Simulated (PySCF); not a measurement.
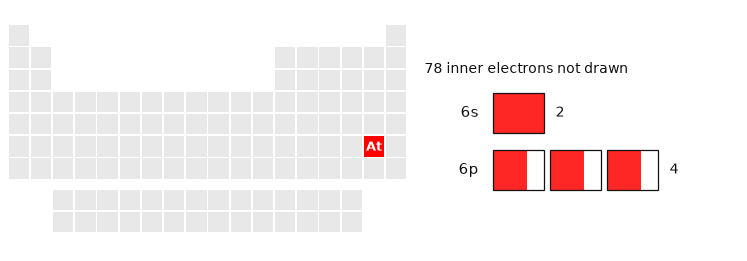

*Left, the place of astatine in the periodic table; right, the outer shells of the nominal configuration: a box for each of the 2l + 1 orbitals, shaded by the share of the shell that is filled, with the electron count at the right.*

# Run report: At⁺, atomic calculation

At⁺, configuration 1s2 2s2 2p6 3s2 3p6 3d10 4s2 4p6 4d10 4f14 5s2 5p6 5d10 6s2 6p4, multiplicity 3. Computed at this level: unrestricted r2SCAN, x2c-TZVPPall plus 1 even-tempered diffuse shell per l, spin-free X2C-1e, Gaussian nucleus (PySCF).

**Results in brief**

- outcome: converged
- total energy: −22873.1654 hartree
- ⟨S²⟩: 2.005
- ⟨L²⟩: 2.03
- SCF iterations: 7
- hardware: 1 thread of Arm Neoverse V2, 23 GiB of memory available, shared host
- wall time: 11 s

**Input**
```python
from pyscf import gto, scf, dft, mp, cc
import basis_set_exchange as bse
mol = gto.M(atom="At 0 0 0", charge=1, spin=2, symmetry="D2h",
            basis=gto.basis.parse(bse.get_basis("x2c-TZVPPall", elements=["At"], fmt="nwchem", header=False, augment_diffuse=1)),
            nucmod="G")
mf = dft.UKS(mol, xc="R2SCAN").sfx2c1e()
mf.irrep_nelec = {'Ag': (12, 12), 'B1g': (3, 3), 'B2g': (3, 3), 'B3g': (3, 3), 'Au': (1, 1), 'B1u': (7, 6), 'B2u': (7, 7), 'B3u': (7, 6)}
mf.kernel()
```

The script is an equivalent of what the driver set up; the driver started from orbitals of its own, so the log can be shorter than this script's would be, and it computed the properties (radii, ⟨L²⟩, response) afterwards. It held the occupations shell by shell, which the script's counts by irreducible representation don't always enforce.

Launched within a batch (the task file carries these settings):
```bash
OMP_NUM_THREADS=1 python <driver script> TASK.json OUT
```

**Log (extracts)**
```
damping factor = 0
level_shift factor = 0
DIIS = <class 'pyscf.scf.diis.CDIIS'>
diis_start_cycle = 1
diis_space = 10
diis_damp = 0
SCF conv_tol = 1e-09
SCF conv_tol_grad = None
number electrons alpha = 43  beta = 41
XC functionals = R2SCAN
    J. W. Furness, A. D. Kaplan, J. Ning, J. P. Perdew, and J. Sun.,  J. Phys. Chem. Lett. 11, 8208-8215 (2020)
    J. W. Furness, A. D. Kaplan, J. Ning, J. P. Perdew, and J. Sun.,  J. Phys. Chem. Lett. 11, 9248-9248 (2020)
    J. W. Furness, A. D. Kaplan, J. Ning, J. P. Perdew, and J. Sun.,  J. Phys. Chem. Lett. 11, 8208-8215 (2020)
    J. W. Furness, A. D. Kaplan, J. Ning, J. P. Perdew, and J. Sun.,  J. Phys. Chem. Lett. 11, 9248-9248 (2020)
cycle= 1 E= -22873.1646729402  delta_E= -0.0218  |g|= 0.118  |ddm|= 0.481
cycle= 2 E= -22873.1651480042  delta_E= -0.000475  |g|= 0.0648  |ddm|= 0.0843
cycle= 3 E= -22873.1654077304  delta_E= -0.00026  |g|= 0.00998  |ddm|= 0.0446
cycle= 4 E= -22873.1654234614  delta_E= -1.57e-05  |g|= 0.000602  |ddm|= 0.0132
cycle= 5 E= -22873.1654236573  delta_E= -1.96e-07  |g|= 8.38e-05  |ddm|= 0.00134
cycle= 6 E= -22873.1654236612  delta_E= -3.91e-09  |g|= 7.46e-06  |ddm|= 0.000227
cycle= 7 E= -22873.1654236613  delta_E= -6.55e-11  |g|= 9.58e-07  |ddm|= 2.5e-05
converged SCF energy = -22873.1654236613  <S^2> = 2.0051531  2S+1 = 3.0034334
```

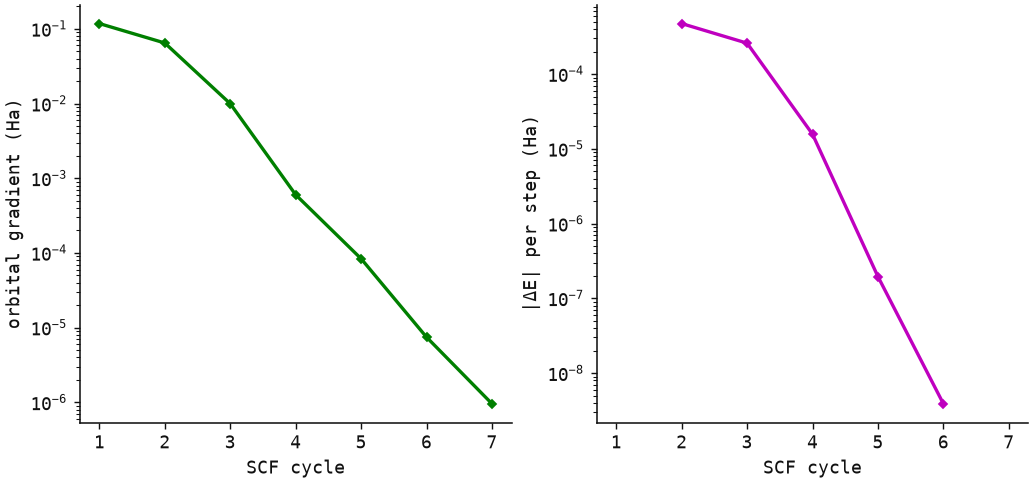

*Convergence: orbital gradient and change of the energy from step to step (the smallest changes aren't drawn) against the SCF cycle.*

The residual falls at every step. It goes from 0.12 to 9.6×10⁻⁷ in 7 steps.

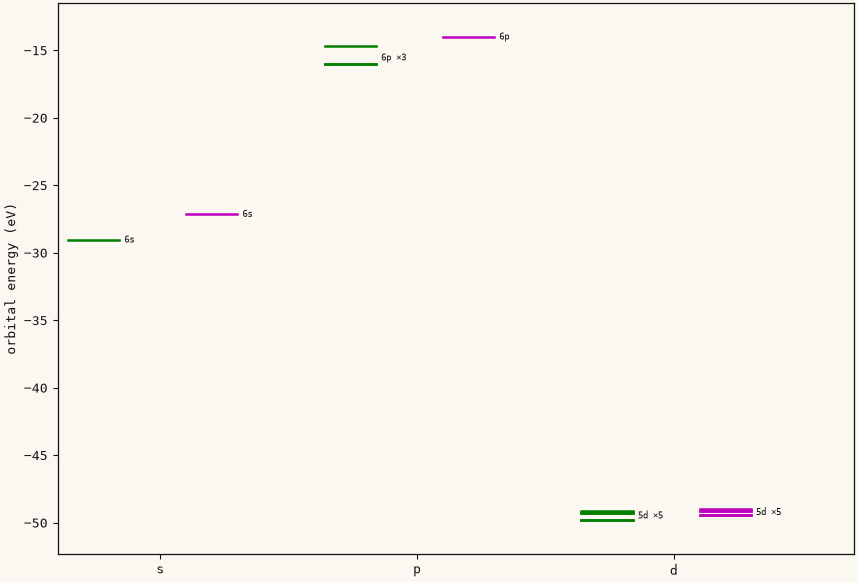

*Orbital energies of the mean field, from the top down to −49.8 eV, by angular momentum, α spin at the left of each column and β at the right; ×n counts the orbitals under one label.*

The highest filled orbital is 6p β at −14.0 eV, the lowest empty one p β at −13.1 eV.
